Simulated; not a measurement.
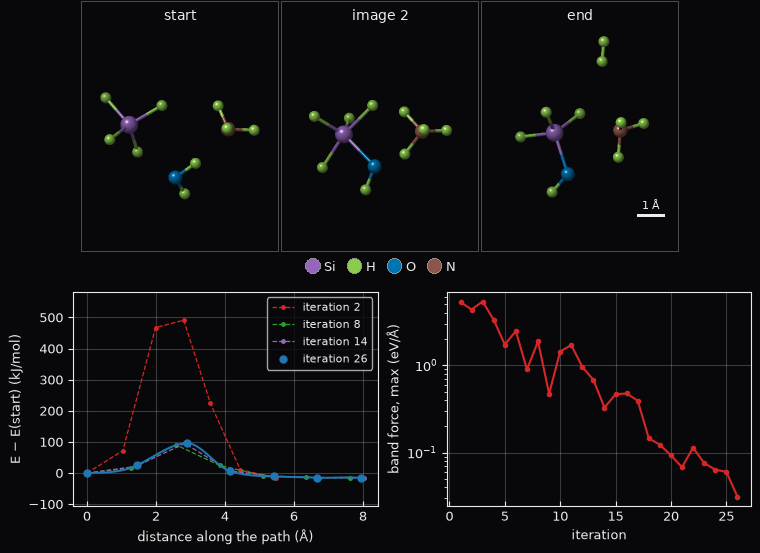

NEB run on SiNH9O. Images are numbered from 0 (start) to 6 (end). The plot follows the band through its iterations. The picture is a ball-and-stick view, seen at a tilt.

The calculation used an electronic-structure code, RKS PBE0-D4/def2-SVP. Run with 5 movable images; climbing image.

Question: How did the profile develop, and is the result final?

Answer: The run is converged, with reservations. The band converged in 26 iterations. The largest component of the band force went from 5.3 to 0.031 eV/Å. The climbing image converged on the top of the path. The largest force component is 0.43 eV/Å at the start and 0.51 eV/Å at the end; unless such forces sit on atoms held in place, that end is no minimum, and the barrier measured from it can be far off. The first iteration put the highest image at 707.7 kJ/mol. The energy climbs by 95.9 kJ/mol to image 2 and then falls by 111.4 kJ/mol, so the end point sits at −15.5 kJ/mol.

Run time: the run behind this (12 atoms in its input) took 83 s on 4 threads of AMD EPYC 9R45. The command was `dft run in.yaml --threads 4 --pin off --events-out ev --progress --plain --max-ram 9574MiB`. The host was shared, so the time is rough. The program was a development build.
